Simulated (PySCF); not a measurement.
# C₈H₁₂N+: NMR shifts at several levels of theory, part 2 of 2

PySCF 2.14.0. Atoms count from 0.

## 5. Shielding tensors: wB97X-D/pcSseg-1

What the job is given:

```
{"job": {"kind": "nmr", "xc": "wB97X-D", "basis": "pcSseg-1", "pop": false}, "charge": 1, "multiplicity": 1}
C     -2.205695     0.515444     1.292643
N     -1.595824     0.492453    -0.068878
C     -2.369198    -0.354800    -1.023157
C     -0.157339     0.157521    -0.045880
C      0.256359    -1.095079     0.396367
C      1.619844    -1.379265     0.401992
C      2.541093    -0.423901    -0.027467
C      2.106065     0.824879    -0.465761
C      0.744491     1.123000    -0.476994
H     -1.608623     1.175084     1.933163
H     -3.237587     0.880906     1.215210
H     -2.200104    -0.501658     1.700968
H     -1.643114     1.453147    -0.426549
H     -3.399361     0.019408    -1.078785
H     -2.367089    -1.389090    -0.660537
H     -1.886151    -0.305806    -2.006099
H     -0.455562    -1.851281     0.734559
H      1.962495    -2.357276     0.745363
H      3.607922    -0.656049    -0.019780
H      2.825032     1.574397    -0.801926
H      0.400648     2.103425    -0.821412
```

With the program's defaults for keys left out, this is: GIAO wB97X-D/pcSseg-1 NMR shielding, non-relativistic, gas phase.

Output:

```text
coarse grid: 17192 points
cycle   1  E = -366.2763419677  dE =  1.985e+00  |g| = 4.983e-01  |ddm| = 4.137e+00
cycle   2  E = -366.2841177014  dE = -7.776e-03  |g| = 5.505e-01  |ddm| = 1.154e+00
cycle   3  E = -366.3497736413  dE = -6.566e-02  |g| = 4.410e-02  |ddm| = 4.493e-01
cycle   4  E = -366.3503035574  dE = -5.299e-04  |g| = 2.299e-02  |ddm| = 8.895e-02
cycle   5  E = -366.3504299031  dE = -1.263e-04  |g| = 6.235e-03  |ddm| = 3.078e-02
cycle   6  E = -366.3504414074  dE = -1.150e-05  |g| = 2.098e-03  |ddm| = 7.835e-03
cycle   7  E = -366.3504426536  dE = -1.246e-06  |g| = 5.500e-04  |ddm| = 3.154e-03
final grid: 165120 points
cycle   8  E = -366.4086781642  dE = -2.722e-04  |g| = 5.101e-03  |ddm| = 5.606e-02
cycle   9  E = -366.4086834977  dE = -5.334e-06  |g| = 3.394e-03  |ddm| = 1.023e-02
cycle  10  E = -366.4086858694  dE = -2.372e-06  |g| = 9.059e-04  |ddm| = 3.197e-03
cycle  11  E = -366.4086860411  dE = -1.717e-07  |g| = 4.095e-04  |ddm| = 1.224e-03
cycle  12  E = -366.4086860801  dE = -3.896e-08  |g| = 6.121e-05  |ddm| = 3.995e-04
cycle  13  E = -366.4086860814  dE = -1.362e-09  |g| = 2.632e-05  |ddm| = 1.019e-04
cycle  14  E = -366.4086860817  dE = -2.469e-10  |g| = 9.674e-06  |ddm| = 4.333e-05
converged SCF energy = -366.4086860817

GIAO shielding tensors (ppm)
atom      isotropic    diamagn.    paramagn.     s11        s22        s33       span
  0 C      134.277     248.435    -114.158    105.524    117.268    180.039     74.515
  1 N      181.191     329.075    -147.884    158.525    176.099    208.950     50.425
  2 C      134.150     248.458    -114.308    105.350    117.114    179.986     74.636
  3 C       40.624     267.273    -226.650    -48.225     44.364    125.732    173.956
  4 C       61.477     255.703    -194.226    -37.209     39.875    181.765    218.974
  5 C       42.944     255.099    -212.155    -67.733     17.611    178.954    246.686
  6 C       40.530     255.636    -215.106    -72.671     14.442    179.820    252.490
  7 C       43.458     255.017    -211.559    -65.112     18.438    177.047    242.159
  8 C       58.869     255.388    -196.520    -34.770     51.564    159.812    194.582
  9 H       28.110      29.710      -1.599     24.030     26.124     34.177     10.148
 10 H       28.095      27.409       0.687     24.178     25.117     34.991     10.814
 11 H       27.923      29.993      -2.069     23.559     27.229     32.981      9.422
 12 H       26.362      35.972      -9.609     20.668     23.346     35.074     14.406
 13 H       28.095      27.421       0.674     24.181     25.109     34.995     10.814
 14 H       27.930      30.006      -2.076     23.573     27.232     32.984      9.411
 15 H       28.116      29.727      -1.612     24.030     26.143     34.173     10.143
 16 H       23.844      33.636      -9.792     19.621     22.532     29.378      9.757
 17 H       23.162      29.387      -6.225     19.449     23.497     26.542      7.093
 18 H       23.078      28.393      -5.315     19.649     23.788     25.798      6.149
 19 H       23.249      28.998      -5.749     19.552     23.854     26.342      6.790
 20 H       24.064      33.138      -9.074     20.208     23.404     28.579      8.372
```

Wall time 28 s (8 threads of Intel Xeon Platinum 8375C at 2.90GHz (Ice Lake), shared host).

This run: δ C6 144.0, C3 143.9, C5 141.3, C4 124.4, H18 8.30, H17 8.17 ppm (means over like atoms).

## 6. NMR shieldings: KT2/pcSseg-1

Same as in step 5 but for these lines:

```diff
@@ -1,2 +1,2 @@
-{"job": {"kind": "nmr", "xc": "wB97X-D", "basis": "pcSseg-1", "pop": false}, "charge": 1, "multiplicity": 1}
+{"job": {"kind": "nmr", "xc": "KT2", "basis": "pcSseg-1", "pop": false}, "charge": 1, "multiplicity": 1}
 C     -2.205695     0.515444     1.292643
```

Level: GIAO KT2/pcSseg-1 NMR shielding, non-relativistic, gas phase.

Output:

```text
coarse grid: 17192 points
cycle   1  E = -372.9189441810  dE =  1.264e+00  |g| = 5.482e-01  |ddm| = 4.301e+00
cycle   2  E = -372.7223350385  dE =  1.966e-01  |g| = 1.033e+00  |ddm| = 1.902e+00
cycle   3  E = -372.9907792824  dE = -2.684e-01  |g| = 2.039e-01  |ddm| = 1.267e+00
cycle   4  E = -373.0009735511  dE = -1.019e-02  |g| = 7.382e-02  |ddm| = 2.766e-01
cycle   5  E = -373.0024602620  dE = -1.487e-03  |g| = 2.363e-02  |ddm| = 1.046e-01
cycle   6  E = -373.0025927069  dE = -1.324e-04  |g| = 6.320e-03  |ddm| = 2.647e-02
cycle   7  E = -373.0026022641  dE = -9.557e-06  |g| = 1.366e-03  |ddm| = 8.211e-03
final grid: 165120 points
cycle   8  E = -372.9904748972  dE = -3.104e-04  |g| = 1.389e-02  |ddm| = 1.350e-01
cycle   9  E = -372.9904192828  dE =  5.561e-05  |g| = 1.993e-02  |ddm| = 3.229e-02
cycle  10  E = -372.9905170040  dE = -9.772e-05  |g| = 4.578e-03  |ddm| = 2.371e-02
cycle  11  E = -372.9905227315  dE = -5.727e-06  |g| = 1.072e-03  |ddm| = 5.622e-03
cycle  12  E = -372.9905230237  dE = -2.923e-07  |g| = 3.900e-04  |ddm| = 1.321e-03
cycle  13  E = -372.9905230598  dE = -3.610e-08  |g| = 8.469e-05  |ddm| = 4.147e-04
cycle  14  E = -372.9905230613  dE = -1.505e-09  |g| = 2.885e-05  |ddm| = 9.806e-05
cycle  15  E = -372.9905230616  dE = -2.181e-10  |g| = 8.720e-06  |ddm| = 3.549e-05
converged SCF energy = -372.9905230616

GIAO shielding tensors (ppm)
atom      isotropic    diamagn.    paramagn.     s11        s22        s33       span
  0 C      132.460     249.661    -117.201    103.106    114.940    179.335     76.229
  1 N      171.092     327.914    -156.822    147.811    165.753    199.711     51.900
  2 C      132.329     249.684    -117.355    102.932    114.781    179.273     76.341
  3 C       48.372     268.141    -219.769    -27.396     50.266    122.246    149.642
  4 C       72.663     255.211    -182.548    -14.421     52.987    179.422    193.843
  5 C       53.911     254.712    -200.801    -44.187     31.418    174.502    218.688
  6 C       51.570     255.617    -204.046    -49.619     28.254    176.076    225.695
  7 C       54.042     254.659    -200.617    -41.742     32.175    171.693    213.435
  8 C       69.203     254.891    -185.689    -12.285     64.497    155.396    167.682
  9 H       27.920      29.880      -1.959     24.098     25.882     33.781      9.683
 10 H       27.855      27.081       0.774     24.104     24.965     34.497     10.392
 11 H       27.763      30.085      -2.322     23.641     27.144     32.504      8.863
 12 H       26.113      35.870      -9.756     21.109     23.205     34.027     12.918
 13 H       27.855      27.093       0.762     24.107     24.955     34.502     10.395
 14 H       27.769      30.095      -2.326     23.656     27.144     32.508      8.852
 15 H       27.926      29.899      -1.973     24.099     25.901     33.776      9.677
 16 H       23.885      33.792      -9.907     19.683     22.999     28.974      9.292
 17 H       23.283      29.449      -6.165     19.574     23.913     26.363      6.789
 18 H       23.198      28.592      -5.394     19.796     24.320     25.478      5.682
 19 H       23.367      29.076      -5.709     19.671     24.234     26.195      6.523
 20 H       24.136      33.297      -9.161     20.397     23.850     28.160      7.763
```

It took 20 s on 8 threads of Intel Xeon Platinum 8375C at 2.90GHz (Ice Lake), shared host.

Key values: δ C3 134.8, C6 131.6, C5 129.2, C4 112.3, H18 7.98, H17 7.85 ppm (means over like atoms).

## 7. NMR shieldings: HF/pcSseg-1

Same as in step 6 but for these lines:

```diff
@@ -1,2 +1,2 @@
-{"job": {"kind": "nmr", "xc": "KT2", "basis": "pcSseg-1", "pop": false}, "charge": 1, "multiplicity": 1}
+{"job": {"kind": "nmr", "xc": "HF", "basis": "pcSseg-1", "pop": false}, "charge": 1, "multiplicity": 1}
 C     -2.205695     0.515444     1.292643
```

Level: GIAO HF/pcSseg-1 NMR shielding, non-relativistic, gas phase.

Output:

```text
final grid: 165120 points
cycle   1  E = -363.9079531075  dE =  2.780e+00  |g| = 7.422e-01  |ddm| = 4.035e+00
cycle   2  E = -364.0516470732  dE = -1.437e-01  |g| = 4.183e-01  |ddm| = 1.187e+00
cycle   3  E = -364.0901320665  dE = -3.848e-02  |g| = 9.958e-02  |ddm| = 4.456e-01
cycle   4  E = -364.0932610262  dE = -3.129e-03  |g| = 2.856e-02  |ddm| = 1.704e-01
cycle   5  E = -364.0934812510  dE = -2.202e-04  |g| = 5.343e-03  |ddm| = 3.463e-02
cycle   6  E = -364.0934947101  dE = -1.346e-05  |g| = 2.470e-03  |ddm| = 8.387e-03
cycle   7  E = -364.0934977544  dE = -3.044e-06  |g| = 9.323e-04  |ddm| = 4.140e-03
cycle   8  E = -364.0934986077  dE = -8.533e-07  |g| = 4.129e-04  |ddm| = 2.237e-03
cycle   9  E = -364.0934988511  dE = -2.433e-07  |g| = 1.495e-04  |ddm| = 1.337e-03
cycle  10  E = -364.0934988856  dE = -3.457e-08  |g| = 5.939e-05  |ddm| = 5.162e-04
cycle  11  E = -364.0934988889  dE = -3.302e-09  |g| = 2.011e-05  |ddm| = 1.765e-04
cycle  12  E = -364.0934988892  dE = -2.591e-10  |g| = 7.058e-06  |ddm| = 4.857e-05
converged SCF energy = -364.0934988892

GIAO shielding tensors (ppm)
atom      isotropic    diamagn.    paramagn.     s11        s22        s33       span
  0 C      143.991     245.631    -101.640    117.667    128.994    185.314     67.647
  1 N      201.601     331.068    -129.467    180.370    197.472    226.963     46.593
  2 C      143.879     245.649    -101.771    117.510    128.861    185.264     67.754
  3 C       47.826     265.376    -217.550    -51.174     52.223    142.429    193.603
  4 C       65.626     255.147    -189.521    -39.393     46.952    189.318    228.710
  5 C       48.869     255.907    -207.038    -68.599     27.616    187.589    256.188
  6 C       46.363     256.128    -209.765    -73.181     24.338    187.931    261.112
  7 C       49.481     255.831    -206.350    -66.113     28.402    186.155    252.268
  8 C       63.663     255.112    -191.449    -37.260     58.601    169.648    206.908
  9 H       28.310      29.327      -1.018     23.842     26.372     34.715     10.874
 10 H       28.341      27.904       0.437     24.032     25.134     35.857     11.825
 11 H       28.180      29.732      -1.551     23.436     27.385     33.720     10.284
 12 H       26.841      36.506      -9.665     20.147     23.680     36.695     16.548
 13 H       28.342      27.915       0.427     24.037     25.125     35.863     11.826
 14 H       28.186      29.741      -1.555     23.449     27.387     33.722     10.273
 15 H       28.316      29.342      -1.026     23.841     26.396     34.711     10.870
 16 H       24.107      33.470      -9.362     19.275     23.416     29.631     10.355
 17 H       23.396      29.567      -6.171     19.136     24.263     26.789      7.653
 18 H       23.323      28.490      -5.167     19.314     24.723     25.932      6.618
 19 H       23.476      29.193      -5.717     19.223     24.627     26.580      7.356
 20 H       24.245      33.135      -8.891     19.722     24.157     28.856      9.134
```

It took 11 s on 8 threads of Intel Xeon Platinum 8375C at 2.90GHz (Ice Lake), shared host.

This run: δ C6 144.5, C3 143.0, C5 141.7, C4 126.2, H18 8.36, H17 8.25 ppm (means over like atoms).

## 8. Run by run: NMR shifts

Shifts (ppm) of some atoms, chosen among heavy atoms and hydrogens apart, means over like atoms, with basis size and wall time:

```csv
run,C6,C3,C5,C4,H18,H17,N1,functions,time
PBE0/pcSseg-1,142.9,142.4,140.2,123.1,8.30,8.17,87.3,213,22 s
PBE/pcSseg-1,140.5,141.1,138.0,120.2,8.18,8.05,98.3,213,20 s
wB97X-D/pcSseg-1,144.0,143.9,141.3,124.4,8.30,8.17,82.8,213,28 s
KT2/pcSseg-1,131.6,134.8,129.2,112.3,7.98,7.85,93.2,213,20 s
HF/pcSseg-1,144.5,143.0,141.7,126.2,8.36,8.25,64.1,213,11 s
```

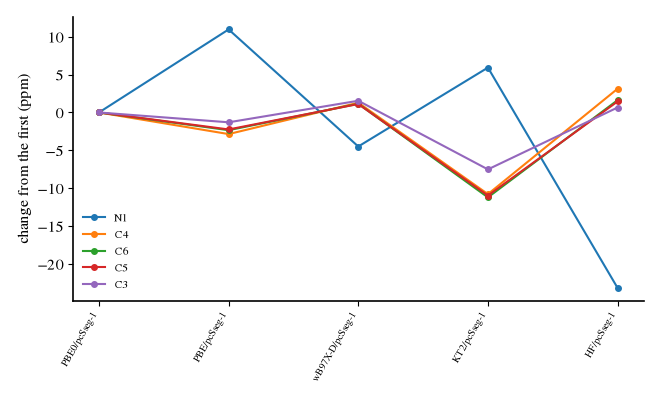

How five of the tabulated atoms move from run to run.

## 9. What came out

This closing draws on all 2 parts.

| quantity | value |
| --- | --- |
| point group | Cs |
| rotational constants (main isotopes) | 3.39, 1.11, 1.01 GHz |
| 13C shifts against TMS (PBE0/pcSseg-1, means over atoms taken as alike) | 142.9, 142.4, 140.2, 123.1, 49.8 ppm |
| 1H shifts against TMS (PBE0/pcSseg-1, means over atoms taken as alike) | 8.30, 8.17, 7.42, 5.12, 3.33 ppm |
| 15N shifts against NH3 (PBE0/pcSseg-1) | 87.3 ppm |
| range of the shift of N1 | 64.1 to 98.3 ppm |

What this shows: Single values in the summary come from the first sound run of each kind (PBE0/pcSseg-1), which need not be the best level. Relaxing lowered the energy by 0.055 eV in 6 steps; the close pair that moved most is C0–N1, from 1.475 to 1.492 Å. NICS(1)zz of -29 ppm above the planar ring from C3 marks a diatropic (aromatic) ring current. In ppm, N1 moves most: its shift spreads over 34.1 ppm, from 64.1 (HF/pcSseg-1) to 98.3 (PBE/pcSseg-1).
